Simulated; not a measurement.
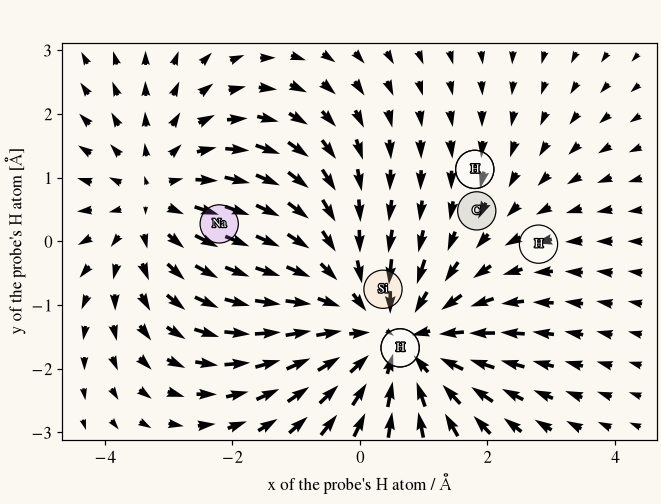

CH₅NaSi (SMILES C[SiH2][Na]) with the probe HF. The probe is moved over a plane parallel to the molecule's main plane, 2.87 Å above it. First axis: x of the probe's H atom. Second axis: y of the probe's H atom. Nothing is relaxed (molecule and probe rigid, the probe upright with H nearest the plane). Grid: 19 × 13 points. Points are written as (first, second). All numbers below come from RKS PBE0-D4/def2-SVPD.

The picture shows arrows along the force (downhill), their lengths compressed, labelled circles for the molecule's atoms, projected on the plane.

The arrows alone are given. Where is the energy lowest?

The arrows converge at about (0.56 Å, −1.49 Å) (read from the interpolated surface).

The energy map of the same scan:

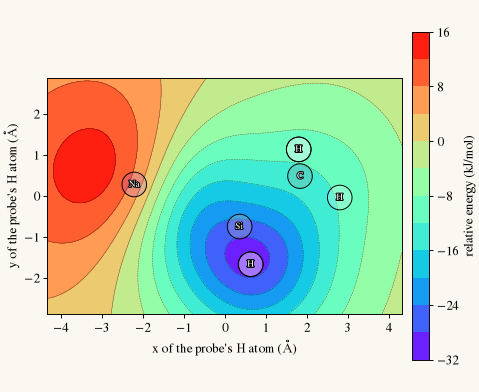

Energies are in kJ/mol, from molecule and probe far apart, each relaxed in its own basis (no counterpoise correction); between grid points the surface is interpolated.

The run behind this (10 atoms in its input) took 27 min of wall time on one thread of Arm Neoverse V2. Launch command: `dft run input.yaml --threads 1 --pin off --max-ram 2560MiB --backend cpu --events-out ev --progress --plain --runs-dir out`. The host was shared with other jobs. The program was a development build.
